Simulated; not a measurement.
# Calculations on BSiH5O2F2

### Relaxation

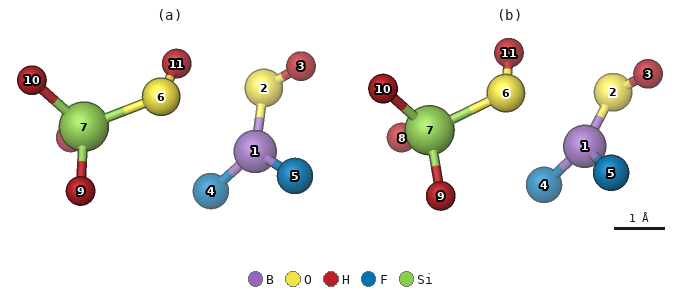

The structure of BSiH$_{5}$O$_{2}$F$_{2}$ before (left) and after (right) a relaxation, at one scale.

Style: ball-and-stick. Shown from a free direction.

The run was meant to prepare an end point of a later path (reaction) calculation, from a guessed geometry; whether the relaxed structure still is that end point isn't judged here.

Theory: RKS PBE-D4/def2-SVP.

Input file:
```yaml
crystal:
  periodic: [false, false, false]
  atoms:
    - { symbol: B, position_ang: [0.053418, -0.339929, 0.126948] }
    - { symbol: O, position_ang: [-0.771049, -0.932912, 1.072593] }
    - { symbol: H, position_ang: [-1.670835, -1.044826, 0.716706] }
    - { symbol: F, position_ang: [1.353991, -0.230932, 0.390616] }
    - { symbol: F, position_ang: [-0.399987, -0.00953, -1.08614] }
    - { symbol: O, position_ang: [-0.404483, 1.830347, 1.495505] }
    - { symbol: Si, position_ang: [0.958386, 2.56074, 2.184924] }
    - { symbol: H, position_ang: [1.890796, 1.546945, 2.79167] }
    - { symbol: H, position_ang: [1.636576, 3.287409, 1.064563] }
    - { symbol: H, position_ang: [0.563687, 3.554445, 3.24759] }
    - { symbol: H, position_ang: [-0.776, 1.069144, 2.006823] }
basis:
  gaussian: { orbitals: def2-SVP }
hamiltonian:
  xc: pbe
  dispersion: d4
relax:
  f_tol: 0.03
  max_steps: 50
```

Command:
```bash
dft run input.yaml --threads 4 --pin off --max-ram 5120MiB --backend cpu --events-out ev --progress --plain --runs-dir out
```

Q: Describe what moved and what it gained.

A: Over 11 geometry steps the energy falls by 5.21 kJ/mol. The largest force component goes from 0.56 to 0.025 eV/Å. The largest move after the best rigid fit is that of F5, 0.56 Å. Largest moves by element: F 0.56 Å, H 0.44 Å, O 0.37 Å, B 0.26 Å, Si 0.14 Å. Among the contacts that change: B1–O6 2.606 → 2.138 Å, O6–Si7 1.693 → 1.712 Å, B1–F4 1.331 → 1.349 Å, O6–H11 0.989 → 0.976 Å. Among the angles between lasting bonds that change: O6–Si7–H10 111.1° → 108.9°.

Limits of the set-up: the start holds two separate molecules, 2.2 Å apart at their closest, whose relative position is a soft coordinate.

### Relaxation

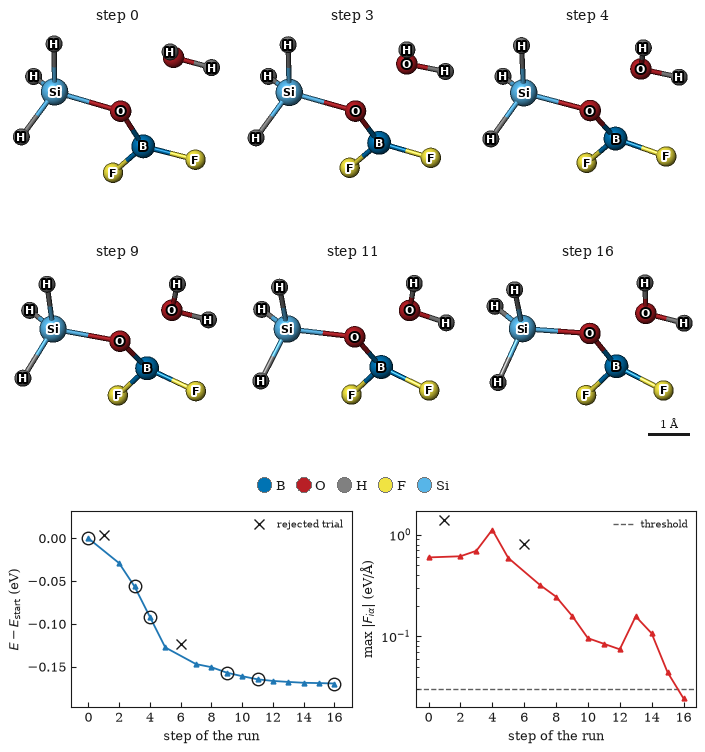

Frames of a relaxation of BSiH$_{5}$O$_{2}$F$_{2}$, marked on the history of the run. The picture is a ball-and-stick view, seen at a tilt.

The run was meant to prepare an end point of a later path (reaction) calculation, from a guessed geometry; whether the relaxed structure still is that end point isn't judged here.

The calculation used RKS PBE-D4/def2-SVP.

Input
```yaml
crystal:
  periodic: [false, false, false]
  atoms:
    - { symbol: B, position_ang: [0.1497, 0.607496, 0.055342] }
    - { symbol: O, position_ang: [-0.728431, -0.811424, 2.053096] }
    - { symbol: H, position_ang: [-1.375237, -1.327125, 1.531833] }
    - { symbol: F, position_ang: [1.390241, 0.167233, -0.182073] }
    - { symbol: F, position_ang: [-0.852209, 0.119176, -0.680469] }
    - { symbol: O, position_ang: [-0.095566, 1.672272, 0.907104] }
    - { symbol: Si, position_ang: [1.045106, 2.505703, 1.85981] }
    - { symbol: H, position_ang: [1.932484, 1.536413, 2.583448] }
    - { symbol: H, position_ang: [1.862393, 3.417332, 0.991508] }
    - { symbol: H, position_ang: [0.238858, 3.309903, 2.833883] }
    - { symbol: H, position_ang: [-1.13284, 0.093921, 2.058318] }
basis:
  gaussian: { orbitals: def2-SVP }
hamiltonian:
  xc: pbe
  dispersion: d4
relax:
  f_tol: 0.03
  max_steps: 50
output:
  orbitals: {}
```

Command:
```bash
dft run input.yaml --threads 4 --pin off --max-ram 5120MiB --backend cpu --events-out ev --progress --plain --runs-dir out
```

> Describe the path.

The largest move after the best rigid fit is that of O2, 0.50 Å. By element the largest moves are O 0.50 Å, H 0.49 Å, B 0.42 Å, F 0.35 Å, Si 0.08 Å. Near-neighbour distances that change, for instance: B1–O2 2.603 → 1.837 Å, B1–F5 1.336 → 1.368 Å, B1–F4 1.338 → 1.361 Å, O6–Si7 1.704 → 1.686 Å. Bond angles that change, for instance: F4–B1–O6 121.8° → 118.6°, F4–B1–F5 118.5° → 115.6°, H3–O2–H11 102.4° → 105.2°. Among other motions, groups turn about B1–O6 by about 20°. After 14 accepted moves (16 points after the start) the energy has fallen by 0.169 eV. Largest force component: 0.6 eV/Å at the start, 0.024 eV/Å at the end. The line search rejected the trial steps at points 1, 6 of the run, counted from 0. From step 0 to 3: O2 moves most (0.17 Å), energy −0.056 eV. From step 3 to 4: H and F atoms move most (0.15 Å), energy −0.036 eV. From step 4 to 9: H3 moves most (0.18 Å), energy −0.065 eV. From step 9 to 11: O and H atoms move most (0.11 Å), energy −0.008 eV. From step 11 to 16: H11 moves most (0.16 Å), energy −0.005 eV.

Limits of the set-up: the start holds two separate molecules, 2.2 Å apart at their closest, whose relative position is a soft coordinate.

### Path

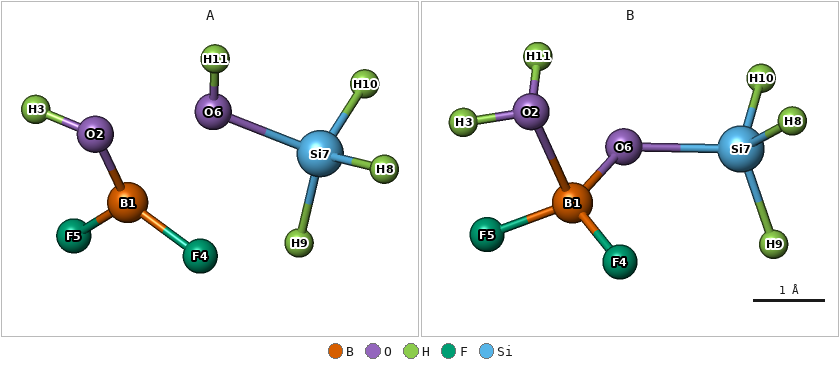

The two relaxed end points of a path for BSiH5O2F2. A ball-and-stick model, seen at a tilt.

Level of theory: RKS PBE-D4/def2-SVP.

Set-up: 9 movable images; climbing image; force threshold 0.03 eV/Å; iteration limit 60.

Start:
```xyz
11

B     0.0324   -0.1282    0.2808
O    -0.8027   -1.0325    0.8934
H    -1.6813   -1.0200    0.4750
F     1.3490   -0.1874    0.5711
F    -0.3299    0.5007   -0.8539
O    -0.3565    1.4870    1.6259
Si    0.9750    2.4609    2.0830
H     1.9750    1.6837    2.8890
H     1.5560    2.9508    0.7977
H     0.4746    3.6155    2.9069
H    -0.7572    0.9604    2.3430
```

End:
```xyz
11

B     0.0675    0.5121    0.3818
O    -0.8155   -0.7280    1.4094
H    -1.4383   -1.1606    0.7891
F     1.3100   -0.0323    0.2709
F    -0.7120    0.4371   -0.7403
O    -0.0989    1.6388    1.1939
Si    1.1165    2.4864    1.9978
H     1.7917    1.6198    3.0269
H     2.1445    3.0140    1.0375
H     0.4375    3.6294    2.6942
H    -1.3685   -0.1259    1.9506
```

Question: What barrier does the band find between them, and by what path?

Answer: The highest point, image 6, lies 0.42 eV above the start and 0.53 eV above the end; the end is at −0.11 eV relative to the start. Breaking: O6–H11 (0.98 → 1.21 at the top → 2.30 Å). Forming: B1–O6 (2.14 → 1.57 at the top → 1.40 Å), O2–H11 (2.46 → 1.27 at the top → 0.98 Å). The band is converged. At the top, the vibrational analysis gives one imaginary mode (1044i cm⁻¹), as a transition state must have.

Energies of the converged images:

| image | path (Å) | E (eV) |
| --- | --- | --- |
| 0 | 0.00 | 0.000 |
| 1 | 0.25 | 0.002 |
| 2 | 0.49 | 0.008 |
| 3 | 0.74 | 0.035 |
| 4 | 0.99 | 0.105 |
| 5 | 1.23 | 0.269 |
| 6 | 1.48 | 0.420 |
| 7 | 1.83 | 0.119 |
| 8 | 2.18 | -0.070 |
| 9 | 2.53 | -0.107 |
| 10 | 2.88 | -0.108 |

The geometry at the top of the path:

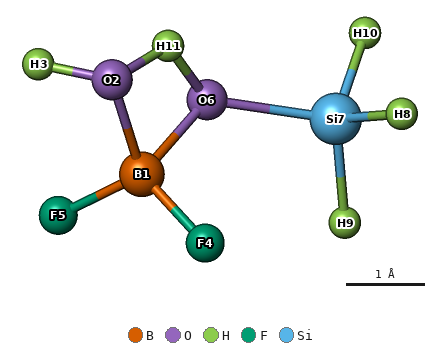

Cost: 3.6 min on 4 threads of Intel(R) Xeon(R) Platinum 8259CL CPU @ 2.50GHz (Skylake/Cascade Lake), with other jobs on the host, peak memory 0.18 GiB.
